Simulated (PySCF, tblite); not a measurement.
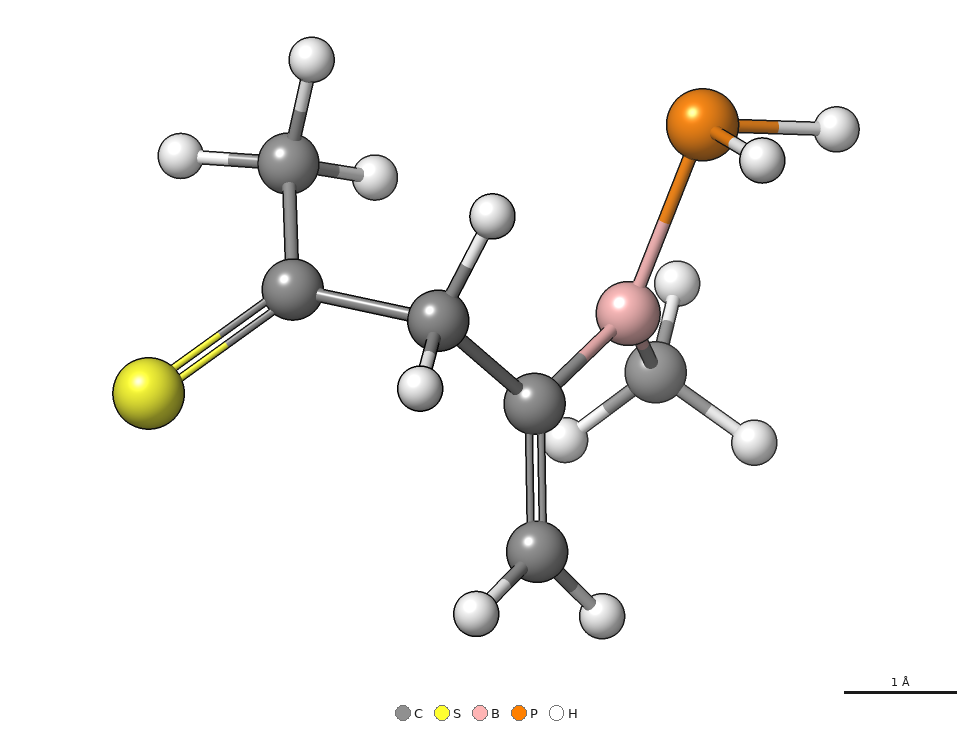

The picture shows a molecular structure as a ball-and-stick model. Double and triple bonds are drawn as two and three sticks.

The geometry was computed by an optimisation with GFN2-xTB. A GFN2-xTB frequency run at this geometry shows a minimum.

What does the picture show?

It has 21 atoms: 6 carbon, 12 hydrogen, 1 boron, 1 phosphorus and 1 sulfur (C6H12BPS). SMILES: `C=C(CC(C)=S)B(C)P`. It has no ring. Among its groups: alkene. This geometry has C1 symmetry. Coordination: 3 C trigonal planar; 3 C tetrahedral; 1 B trigonal planar; 1 P trigonal pyramidal.

More results for the same structure follow; atom numbers are the same in all pictures, views and colours differ.

**Geometry**

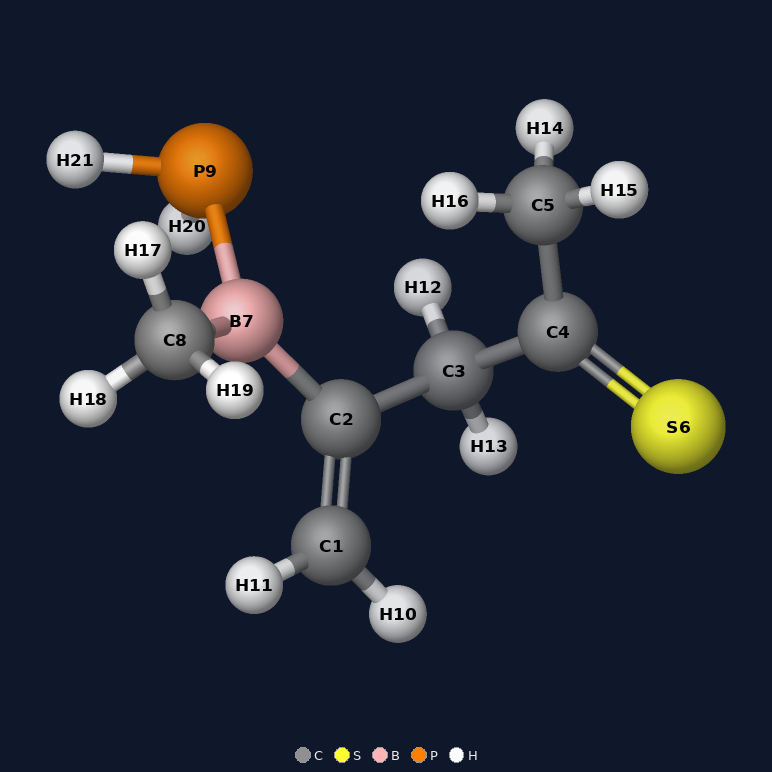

Atoms carry their numbers in the input. A GFN2-xTB frequency run at this geometry shows a minimum.

List the bonds and their lengths. Leave out bonds to hydrogen.

```json
{"bond": "C1–C2", "length (Å)": "1.334", "order": "double"}
{"bond": "C2–C3", "length (Å)": "1.522", "order": "single"}
{"bond": "C2–B7", "length (Å)": "1.556", "order": "single"}
{"bond": "C3–C4", "length (Å)": "1.496", "order": "single"}
{"bond": "C4–C5", "length (Å)": "1.486", "order": "single"}
{"bond": "C4–S6", "length (Å)": "1.624", "order": "double"}
{"bond": "B7–C8", "length (Å)": "1.577", "order": "single"}
{"bond": "B7–P9", "length (Å)": "1.893", "order": "single"}
```

**NMR shielding**

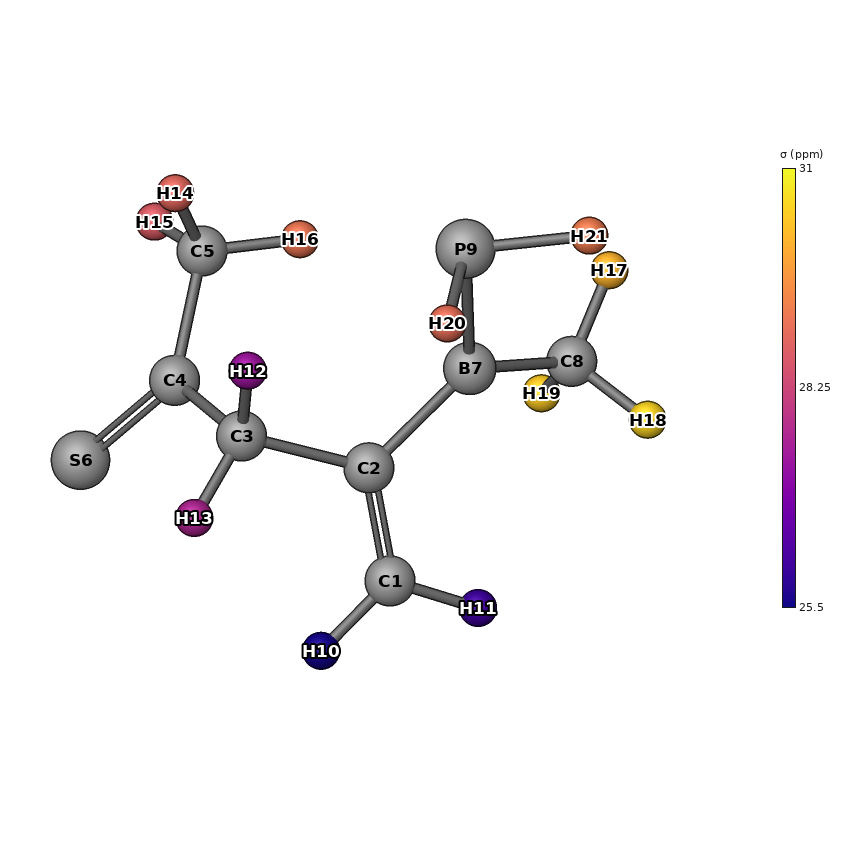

Atoms are coloured by their isotropic NMR shieldings (H only, the others grey). A GFN2-xTB frequency run at this geometry shows a minimum. Method: GIAO PBE0/pcSseg-1 NMR shielding, non-relativistic, gas phase (PySCF 2.14.0).

> Which H atom is the most shielded (lowest chemical shift)?

H18 (30.54 ppm).

> Which H atom is the least shielded (highest chemical shift)?

H10 (25.57 ppm).

> How wide is the range of H shifts?

4.97 ppm.

Give the isotropic NMR shieldings of the H atoms atom by atom.

```json
{"atom": "H10", "σ (ppm)": "25.57"}
{"atom": "H11", "σ (ppm)": "26.02"}
{"atom": "H12", "σ (ppm)": "27.35"}
{"atom": "H13", "σ (ppm)": "27.67"}
{"atom": "H14", "σ (ppm)": "28.88"}
{"atom": "H15", "σ (ppm)": "28.67"}
{"atom": "H16", "σ (ppm)": "29.11"}
{"atom": "H17", "σ (ppm)": "30.11"}
{"atom": "H18", "σ (ppm)": "30.54"}
{"atom": "H19", "σ (ppm)": "30.41"}
{"atom": "H20", "σ (ppm)": "29.02"}
{"atom": "H21", "σ (ppm)": "29.22"}
```

**Electronic properties**

A GFN2-xTB frequency run at this geometry shows a minimum. Method: PBE0/pcSseg-1, gas phase (PySCF 2.14.0).

What does the calculation give?

- dipole moment: 2.78 D
- HOMO energy (Kohn–Sham orbital): −6.26 eV
- LUMO energy (Kohn–Sham orbital): −1.95 eV
- HOMO–LUMO gap: 4.32 eV

**Charges**

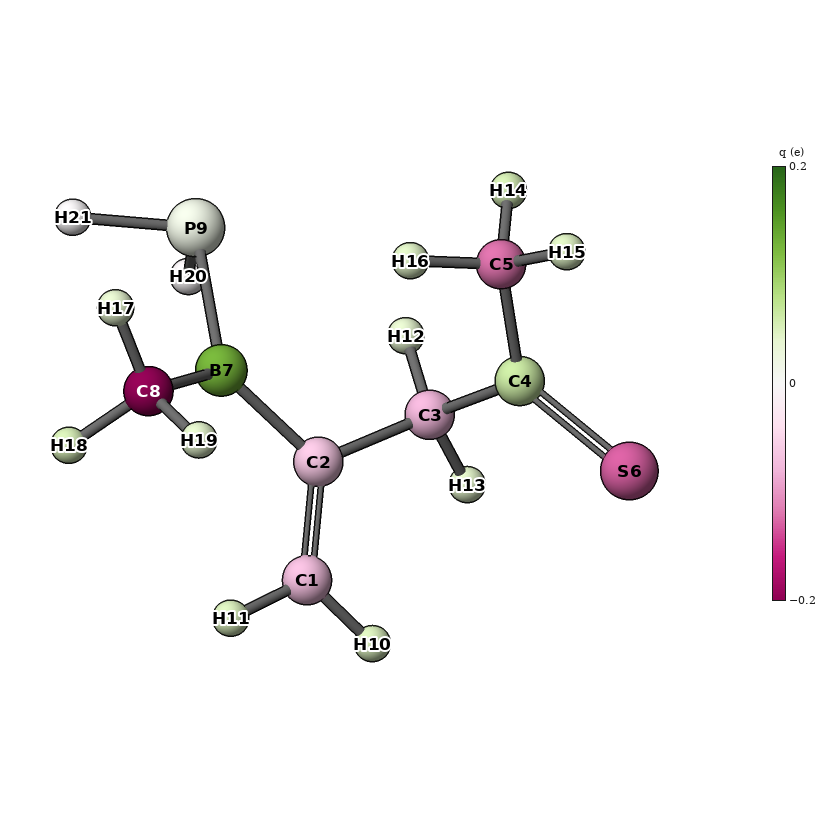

Atoms are coloured by their Hirshfeld charges. A GFN2-xTB frequency run at this geometry shows a minimum. Properties computed with PBE0/pcSseg-1, gas phase (PySCF 2.14.0).

> Which atom carries the highest charge (most positive or least negative)?

B7 (0.13 e).

> And the lowest?

C8 (−0.20 e).

List the Hirshfeld charges.

```json
{"atom": "C1", "value (e)": "−0.07"}
{"atom": "C2", "value (e)": "−0.06"}
{"atom": "C3", "value (e)": "−0.08"}
{"atom": "C4", "value (e)": "0.06"}
{"atom": "C5", "value (e)": "−0.12"}
{"atom": "S6", "value (e)": "−0.13"}
{"atom": "B7", "value (e)": "0.13"}
{"atom": "C8", "value (e)": "−0.20"}
{"atom": "P9", "value (e)": "0.02"}
{"atom": "H10", "value (e)": "0.05"}
{"atom": "H11", "value (e)": "0.05"}
{"atom": "H12", "value (e)": "0.04"}
{"atom": "H13", "value (e)": "0.04"}
{"atom": "H14", "value (e)": "0.05"}
{"atom": "H15", "value (e)": "0.05"}
{"atom": "H16", "value (e)": "0.05"}
{"atom": "H17", "value (e)": "0.04"}
{"atom": "H18", "value (e)": "0.05"}
{"atom": "H19", "value (e)": "0.04"}
{"atom": "H20", "value (e)": "0.00"}
{"atom": "H21", "value (e)": "0.00"}
```

The geometry is semi-empirical. Around B, P such bond lengths and angles can be off by a tenth of an ångström or more and by several degrees, and values that hang on the shape move with them.

Wall-clock with 21 atoms in the input: PBE0/pcSseg-1 NMR shielding in PySCF, 54 s, on one thread of Arm Neoverse V1. The hosts were shared with other jobs.
